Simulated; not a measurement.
# SnOs2: one candidate structure, part 3 of 4

Where does SnOs2 go from the start given, AlB2 type (P6/mmm, No. 191)?

DFT PBE, scalar-relativistic, plane waves, PAW. Earlier steps stand in the parts before.

## 4. Coarse relaxation

input.yaml reads:

```yaml
crystal:
  lattice:
    - [4.3908363581, 0.0, 0.0]
    - [-2.195418179, 3.80257583, 0.0]
    - [0.0, 0.0, 3.0603567987]
  atoms:
    - { symbol: Sn, position: [0.0, 0.0, 0.0] }
    - { symbol: Os, position: [0.3333333333, 0.6666666667, 0.5] }
    - { symbol: Os, position: [0.6666666667, 0.3333333333, 0.5] }
basis:
  ecutwfc: 420
kpoints:
  mp_grid: { grid: [6, 6, 6] }
hamiltonian:
  xc: pbe
scf:
  occupations: { method: gaussian, width: 0.1 }
  lower_state_search: "off"
output:
  forces: true
  stress: true
  eigenvalues: true
relax:
  adjacent_minimum: "off"
  f_tol: 0.04
  max_steps: 70
  cell: { stress_tol: 0.4 }
```

Command:

```
dft run input.yaml --threads 1 --pin off --max-ram 2560MiB --backend cpu --events-out ev --progress --plain --runs-dir out
```

Standard output:

```text
Warning: RAYON_NUM_THREADS=1 ignored (pool sized by the plan → 1); use --threads N
Engine: dft, aarch64-unknown-linux-gnu
Pseudopotentials: kind: paw
Pseudopotential: Sn, paw, valence charge 14, recommended cutoff 420 eV (normal), Sn.paw
Pseudopotential: Os, paw, valence charge 16, recommended cutoff 420 eV (normal), Os.paw
Functional definition: PBE
  parameter kappa = 0.804
  parameter beta = 0.06672455060314922
  exchange = pbe_x(kappa = kappa, mu = beta*pi^2/3)
  correlation = pbe_c(beta = beta)
Crystal: 3 atoms, lattice volume = 51.097 Å³
Basis set: ecut = 420 eV, 977 PW (Γ), exchange–correlation on 60×60×48 points (8 copies of the dense FFT grid, shifted against one another)
Bands: 28, of which v1, the nominal top of the filled ones, is band 23 counted from 1 (22 counted from 0)
Symmetry: 24 space group operations
Space group: P6/mmm (ITA 191), of the structure as read, at distance tolerance 3.7e-5 Å
k-points: 28 of 216
Non-local potential: Sn, projectors of the file, l = 0: 2, l = 1: 2, l = 2: 2, l = 3: 2
Non-local potential: Os, projectors of the file, l = 0: 3, l = 1: 2, l = 2: 2, l = 3: 1
PAW form: soft (Blöchl's): semilocal exchange-correlation on the pseudo side does not see the compensation charge
PAW one-centre angular grid: Sn, 590 points (default); XC on 64 Gauss nodes
PAW one-centre angular grid: Os, 590 points (default); XC on 64 Gauss nodes
Initial density: superposition of atomic densities (neutral atoms: chi_scale 0, normalization atom), corrected by the library's trained network
Initial wavefunctions: pseudopotential atomic-orbital guess
Functional: x = pbe(κ = 0.804, μ = 0.2195149727645171), c = pbe(β = 0.06672455060314922)
SCF iter   1: F=—  HF=-28790.884247 eV  |F-HF|=—  |Δ(HF+E_count)|=         —  Δρ=1.00e-2  dr2=2.75e-2  ethr=1.77e-3  ⟨swp⟩=5.6  Hψ=3047  notcnv=0
preconditioner: auto → Kerker (q_TF=auto, 2.681 Å⁻¹)  [metal: Δε(μ)=0.069 eV  Ē_g=12.357 eV  σ=0.100 eV  W_gap=0.37  n_scr=20 (ndim 8)  ℏωp=28.5 eV  f_vac=0.000  D(μ)=4.42/eV (n_scr^D=56)]
SCF iter   2: F=—  HF=-28790.879765 eV  |F-HF|=—  |Δ(HF+E_count)|=   4.48e-3  Δρ=5.58e-3  dr2=9.37e-3  ethr=5.97e-5  ⟨swp⟩=1.9  Hψ=1095  notcnv=0
SCF iter   3: F=—  HF=-28790.878329 eV  |F-HF|=—  |Δ(HF+E_count)|=   1.44e-3  Δρ=7.96e-4  dr2=4.81e-4  ethr=2.04e-5  ⟨swp⟩=2.4  Hψ=1002  notcnv=0
SCF iter   4: F=—  HF=-28790.878238 eV  |F-HF|=—  |Δ(HF+E_count)|=   9.07e-5  Δρ=1.78e-4  dr2=1.72e-5  ethr=1.05e-6  ⟨swp⟩=2.0  Hψ=991  notcnv=0
SCF iter   5: F=—  HF=-28790.878212 eV  |F-HF|=—  |Δ(HF+E_count)|=   2.61e-5  Δρ=6.43e-5  dr2=2.99e-6  ethr=3.75e-8  ⟨swp⟩=2.2  Hψ=1158  notcnv=0
SCF iter   6: F=-28790.878211 eV  HF=-28790.878211 eV  |F-HF|=1.37e-8  |Δ(HF+E_count)|=   1.09e-6  Δρ=1.14e-5  dr2=5.03e-8  ethr=2.17e-10  ⟨swp⟩=5.9  Hψ=3408  notcnv=0
SCF 1 converged in 6 iterations: F = -28790.878211 eV  dr2 = 5.03e-8
relax step   1: F+E_penalty+E_count = -28790.87821059 eV  Δ(F+E_penalty+E_count) = +0.000e0 eV  max|allowed force component| = 7.401e-17 eV/Å  Δτ_max = 0.0000 Å  P = +1.240 GPa  Ω = 51.097 Å³  (6 SCF iters, dr2 threshold 1.00e-7 eV, accepted)
Crystal: 3 atoms, lattice volume = 52.819 Å³
Basis set: ecut = 420 eV, 1025 PW (Γ), exchange–correlation on 60×60×48 points (8 copies of the dense FFT grid, shifted against one another)
Initial density: handed on by an earlier stage of this run
Initial wavefunctions: those handed on with the density
iter 1 solved again at ethr=1.16e-5 eV; its pass at ethr=3.10e-3 eV (dr2=5.32e-3 eV) is discarded
SCF iter   1: F=—  HF=-28790.878838 eV  |F-HF|=—  |Δ(HF+E_count)|=         —  Δρ=3.93e-3  dr2=5.23e-3  ethr=1.16e-5  ⟨swp⟩=2.1  Hψ=4083  notcnv=0
preconditioner: auto → Kerker (q_TF=auto, 2.666 Å⁻¹)  [metal: Δε(μ)=0.027 eV  Ē_g=12.234 eV  σ=0.100 eV  W_gap=0.15  n_scr=20 (ndim 8)  ℏωp=28.0 eV  f_vac=0.000  D(μ)=5.51/eV (n_scr^D=70)]
SCF iter   2: F=—  HF=-28790.878270 eV  |F-HF|=—  |Δ(HF+E_count)|=   5.68e-4  Δρ=2.24e-3  dr2=1.89e-3  ethr=1.14e-5  ⟨swp⟩=1.0  Hψ=784  notcnv=0
SCF iter   3: F=—  HF=-28790.877953 eV  |F-HF|=—  |Δ(HF+E_count)|=   3.17e-4  Δρ=2.40e-4  dr2=4.57e-5  ethr=4.10e-6  ⟨swp⟩=2.0  Hψ=929  notcnv=0
SCF iter   4: F=—  HF=-28790.877927 eV  |F-HF|=—  |Δ(HF+E_count)|=   2.67e-5  Δρ=5.01e-5  dr2=1.70e-6  ethr=9.93e-8  ⟨swp⟩=2.1  Hψ=1154  notcnv=0
iter 5 did not close the SCF: its close was put off for the readings that it lacked (scf_convergence_deferred on its scf_iter line)
SCF iter   5: F=-28790.877925 eV  HF=-28790.877925 eV  |F-HF|=9.65e-8  |Δ(HF+E_count)|=   1.18e-6  Δρ=1.55e-5  dr2=1.76e-7  ethr=3.71e-9  ⟨swp⟩=2.0  Hψ=1131  notcnv=0
SCF iter   6: F=-28790.877925 eV  HF=-28790.877925 eV  |F-HF|=3.35e-10  |Δ(HF+E_count)|=   3.48e-8  Δρ=3.66e-6  dr2=6.58e-9  ethr=3.83e-10  ⟨swp⟩=2.9  Hψ=2814  notcnv=0
SCF 2 converged in 6 iterations: F = -28790.877925 eV  dr2 = 6.58e-9
relax step   2: F+E_penalty+E_count = -28790.87792544 eV  Δ(F+E_penalty+E_count) = +2.852e-4 eV  max|allowed force component| = 6.476e-17 eV/Å  Δτ_max = 0.0000 Å  P = -3.093 GPa  Ω = 52.819 Å³  energy of the carried Pulay correction = -9.257e-4 eV  (6 SCF iters, dr2 threshold 3.00e-7 eV, accepted)
Crystal: 3 atoms, lattice volume = 51.951 Å³
Basis set: ecut = 420 eV, 1001 PW (Γ), exchange–correlation on 60×60×48 points (8 copies of the dense FFT grid, shifted against one another)
iter 1 solved again at ethr=2.02e-6 eV; its pass at ethr=3.10e-3 eV (dr2=9.31e-4 eV) is discarded
SCF iter   1: F=—  HF=-28790.887159 eV  |F-HF|=—  |Δ(HF+E_count)|=         —  Δρ=1.27e-3  dr2=1.05e-3  ethr=2.02e-6  ⟨swp⟩=2.4  Hψ=4222  notcnv=0
preconditioner: auto → Kerker (q_TF=auto, 2.674 Å⁻¹)  [metal: Δε(μ)=0.015 eV  Ē_g=12.302 eV  σ=0.100 eV  W_gap=0.09  n_scr=20 (ndim 8)  ℏωp=28.2 eV  f_vac=0.000  D(μ)=5.28/eV (n_scr^D=58)]
SCF iter   2: F=—  HF=-28790.887016 eV  |F-HF|=—  |Δ(HF+E_count)|=   1.43e-4  Δρ=7.70e-4  dr2=4.16e-4  ethr=2.02e-6  ⟨swp⟩=1.0  Hψ=784  notcnv=0
SCF iter   3: F=—  HF=-28790.886921 eV  |F-HF|=—  |Δ(HF+E_count)|=   9.56e-5  Δρ=1.07e-4  dr2=9.61e-6  ethr=9.04e-7  ⟨swp⟩=2.0  Hψ=984  notcnv=0
SCF iter   4: F=—  HF=-28790.886910 eV  |F-HF|=—  |Δ(HF+E_count)|=   1.04e-5  Δρ=2.00e-5  dr2=3.43e-7  ethr=2.09e-8  ⟨swp⟩=2.4  Hψ=1224  notcnv=0
iter 5 did not close the SCF: its close was put off for the readings that it lacked (scf_convergence_deferred on its scf_iter line)
SCF iter   5: F=-28790.886910 eV  HF=-28790.886910 eV  |F-HF|=2.19e-8  |Δ(HF+E_count)|=   2.54e-7  Δρ=6.43e-6  dr2=3.14e-8  ethr=7.45e-10  ⟨swp⟩=2.0  Hψ=1124  notcnv=0
SCF iter   6: F=-28790.886910 eV  HF=-28790.886910 eV  |F-HF|=5.35e-10  |Δ(HF+E_count)|=   9.94e-9  Δρ=1.51e-6  dr2=1.42e-9  ethr=6.83e-11  ⟨swp⟩=2.1  Hψ=2311  notcnv=0
SCF 3 converged in 6 iterations: F = -28790.886910 eV  dr2 = 1.42e-9
relax step   3: F+E_penalty+E_count = -28790.88691001 eV  Δ(F+E_penalty+E_count) = -8.985e-3 eV  max|allowed force component| = 1.203e-16 eV/Å  Δτ_max = 0.0000 Å  P = -0.177 GPa  Ω = 51.951 Å³  energy of the carried Pulay correction = -4.537e-4 eV  (6 SCF iters, dr2 threshold 3.00e-7 eV, accepted)
Initial wavefunctions: pseudopotential atomic-orbital guess (no wavefunctions were taken with the density)
iter 1 solved again at ethr=6.37e-8 eV; its pass at ethr=3.10e-3 eV (dr2=2.93e-5 eV) is discarded
SCF iter   1: F=—  HF=-28790.887250 eV  |F-HF|=—  |Δ(HF+E_count)|=         —  Δρ=2.64e-4  dr2=9.16e-7  ethr=6.37e-8  ⟨swp⟩=3.3  Hψ=4861  notcnv=0
preconditioner: auto → Kerker (q_TF=auto, 2.674 Å⁻¹)  [metal: Δε(μ)=0.015 eV  Ē_g=12.312 eV  σ=0.100 eV  W_gap=0.08  n_scr=20 (ndim 8)  ℏωp=28.2 eV  f_vac=0.000  D(μ)=5.32/eV (n_scr^D=58)]
SCF iter   2: F=—  HF=-28790.887319 eV  |F-HF|=—  |Δ(HF+E_count)|=   6.82e-5  Δρ=1.34e-4  dr2=2.41e-7  ethr=1.99e-9  ⟨swp⟩=2.2  Hψ=997  notcnv=0
iter 3 did not close the SCF: its close was put off for the readings that it lacked (scf_convergence_deferred on its scf_iter line)
SCF iter   3: F=-28790.887343 eV  HF=-28790.887343 eV  |F-HF|=1.43e-9  |Δ(HF+E_count)|=   2.43e-5  Δρ=1.92e-6  dr2=7.48e-10  ethr=5.24e-10  ⟨swp⟩=1.0  Hψ=785  notcnv=0
iter 4 did not close the SCF: its close was put off for the readings that it lacked (scf_convergence_deferred on its scf_iter line)
SCF iter   4: F=-28790.887343 eV  HF=-28790.887343 eV  |F-HF|=1.86e-10  |Δ(HF+E_count)|=   1.25e-9  Δρ=5.91e-7  dr2=8.40e-11  ethr=1.63e-12  ⟨swp⟩=2.1  Hψ=1351  notcnv=0
iter 5 did not close the SCF: its close was put off for the readings that it lacked (scf_convergence_deferred on its scf_iter line)
SCF iter   5: F=-28790.887343 eV  HF=-28790.887343 eV  |F-HF|=3.64e-12  |Δ(HF+E_count)|=  2.15e-10  Δρ=6.78e-8  dr2=2.42e-12  ethr=1.00e-12  ⟨swp⟩=1.0  Hψ=784  notcnv=0
SCF iter   6: F=-28790.887343 eV  HF=-28790.887343 eV  |F-HF|=3.64e-12  |Δ(HF+E_count)|=    0.00e0  Δρ=1.29e-8  dr2=4.10e-14  ethr=1.00e-12  ⟨swp⟩=2.0  Hψ=1815  notcnv=0
SCF 4 converged in 6 iterations: F = -28790.887343 eV  dr2 = 4.10e-14
relax step   4: F+E_penalty+E_count = -28790.88734297 eV  Δ(F+E_penalty+E_count) = -4.330e-4 eV  max|allowed force component| = 1.388e-16 eV/Å  Δτ_max = 0.0000 Å  P = -0.179 GPa  Ω = 51.951 Å³  stress off target by 3.01e-1 GPa  SCF on the basis re-selected at this cell (its energy is not comparable with the rows above)  (6 SCF iters)
basis re-selected at this cell: Δ(F+E_penalty+E_count) = -4.330e-4 eV, ΔP = -0.002 GPa vs the last step (what re-selecting the basis moved, of the pressure what is left beyond the Pulay correction that the steps carried, after the strain that the cell walked since its last selection, with what the two solves' SCF thresholds leave and, on support functions, any second-order correction that the steps lacked; it is no measure of the basis error at this ecutwfc). This SCF's stress stands 3.01e-1 GPa from its target on what of the cell is left free (relax.cell.stress_tol is 4.00e-1 GPa) and its largest allowed force component is 1.39e-16 eV/Å (relax.f_tol is 4.00e-2 eV/Å): within both
SCF converged after 6 iterations
Free energy (F): -28790.887343 eV
Harris-Foulkes:  -28790.887343 eV  (|F-HF|=3.64e-12)
Internal energy: -28790.860726 eV  (E = F + TS)
E sigma→0 (E₀):  -28790.874035 eV
Entropy (-TS):   -0.026617 eV (-8.872 meV/atom)
Fermi energy:    19.790006 eV
--- Per-component energies (eV) ---
  E_band       = -273.728420
  E_kinetic    = 1315.132959
  E_local      = -2609.219007  (includes V_loc(G=0)·N_el)
  E_nonlocal   = -34.071793
  E_hartree    = 1250.220806
  E_xc         = -913.727747
  E_vxc        = -661.729059  (∫ρ·V_xc dr)
  E_paw        = -22166.326618  (= ΣΔE_a)
  E_vpaw       = -784.282987  (= ΣTr[D̂ρ^β])
  E_aug_tail   = -0.000138  (compensation charges beyond the density's cutoff)
  E_ewald      = -5632.869188
  E_smearing   = -0.026617  (= −TS)
  E_closure    = -0.000000  (closes the sum)
  Σ components = -28790.887343   (vs F -28790.887343, Δ=0.00e0)
--- Forces (eV/Å), atoms counted from 1 ---
  atom   1  Sn    -0.00000000     0.00000000     0.00000000
  atom   2  Os    -0.00000000    -0.00000000     0.00000000
  atom   3  Os     0.00000000     0.00000000     0.00000000
  max |Σ_I F_I| component: 9.25e-18 eV/Å
--- Stress (GPa, compression-positive) ---
       -0.117641       0.000000      -0.000000
        0.000000      -0.117641      -0.000000
       -0.000000      -0.000000      -0.301362
  P = ⅓ Tr σ = -0.1789 GPa (-1.789 kbar)
--- Band table (eV; the first three rows and the last of 28) ---
  k-point 0: bands = ["-66.3012", "-66.1781", "-26.1370", "-26.1370", "-25.6304", "-25.4576", "-25.4053", "-25.4053", "-2.1947", "-1.9812", "-1.9812", "-1.9713", "-1.9713", "8.0196", "15.1208", "15.1208", "15.2545", "17.1687", "17.1687", "17.3122", "17.6528", "17.6528", "20.1804", "20.1804", "20.2626", "23.9038", "24.2708", "24.2708"]
  k-point 1: bands = ["-66.3002", "-66.1771", "-26.1338", "-26.1338", "-25.6620", "-25.4847", "-25.4032", "-25.4032", "-2.1225", "-2.0092", "-2.0092", "-1.9720", "-1.9720", "8.5083", "15.3598", "15.4030", "15.4030", "16.7846", "16.7846", "17.5455", "17.5455", "18.0727", "19.5998", "19.5998", "20.1139", "22.4399", "25.0191", "25.0191"]
  k-point 2: bands = ["-66.2982", "-66.1753", "-26.1273", "-26.1273", "-25.7247", "-25.5385", "-25.3990", "-25.3990", "-2.0644", "-2.0644", "-1.9770", "-1.9734", "-1.9734", "9.9107", "14.4379", "16.0202", "16.0202", "16.1645", "16.1645", "17.5587", "17.5587", "18.4342", "18.4342", "20.0437", "20.0941", "22.0041", "25.3594", "25.3594"]
  k-point 27: bands = ["-66.2360", "-66.2360", "-26.2125", "-25.7649", "-25.7649", "-25.6608", "-25.6608", "-25.3016", "-2.0928", "-2.0928", "-1.9556", "-1.9556", "-1.8981", "11.8694", "13.3621", "15.0083", "15.0083", "15.7877", "15.7877", "18.0142", "19.2837", "19.5979", "19.5979", "20.0169", "21.9575", "21.9575", "22.0947", "22.0947"]
--- Relaxed structure (3 steps of the walk, 3 accepted, 1 SCFs on fresh bases) ---
  F+E_penalty+E_count = -28790.88734297 eV   max|allowed force component| = 1.388e-16 eV/Å   (the final SCF, on the basis selected at the relaxed cell)
  cell:  # Å, volume = 51.9513 Å³
    - [4.371224507675438, -2.873856441245341e-11, 0.0]
    - [-2.185612253812831, 3.785591469306425, 0.0]
    - [0.0, 0.0, 3.139493282538652]
  atoms:
    - { symbol: Sn, position: [-3.164825559481992e-35, -4.5020475721913146e-35, 0.0] }
    - { symbol: Os, position: [0.33333333333333337, 0.6666666666666666, 0.5] }
    - { symbol: Os, position: [0.6666666666666667, 0.3333333333333333, 0.5] }
```

Run time: 12 s. Hardware: 1 thread of Arm Neoverse V1, shared host; peak memory 0.34 GiB.

Relaxation path:

```
step  energy from step 1 (eV/cell)  largest force component (eV/Å)  pressure (GPa)  volume (Å³)
   1                        0.0000                          0.0000            1.24        51.10
   2                        0.0003                          0.0000           -3.09        52.82
   3                       -0.0087                          0.0000           -0.18        51.95
   4                       -0.0091                          0.0000           -0.18        51.95
```

Step 1 is the start. Step 4 repeats the geometry before it on a plane-wave basis chosen anew for that cell, so its energy need not be comparable with the rows above.

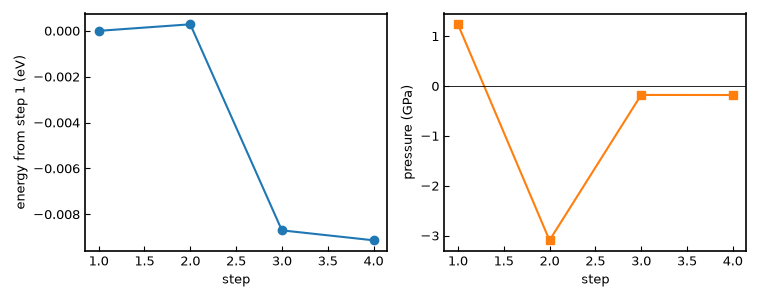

Energy and pressure along the relaxation.

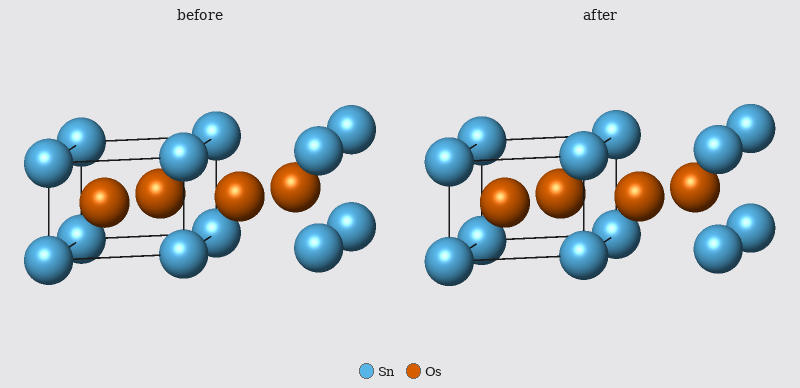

Before and after, at one scale. The change is too small to see at this scale.

|  | before | after | change |
| --- | --- | --- | --- |
| a (Å) | 4.391 | 4.371 | -0.4 % |
| b (Å) | 4.391 | 4.371 | -0.4 % |
| c (Å) | 3.060 | 3.139 | +2.6 % |
| volume (Å³/atom) | 17.03 | 17.32 | +1.7 % |
| shortest distance (Å) | 2.535 | 2.524 | -0.4 % |
| space group (0.01 Å) | P6/mmm | P6/mmm | same |

Forces and stress were held to the start's 24 operations: a distortion of lower symmetry was not tested.

(Continued in part 4 of 4.)
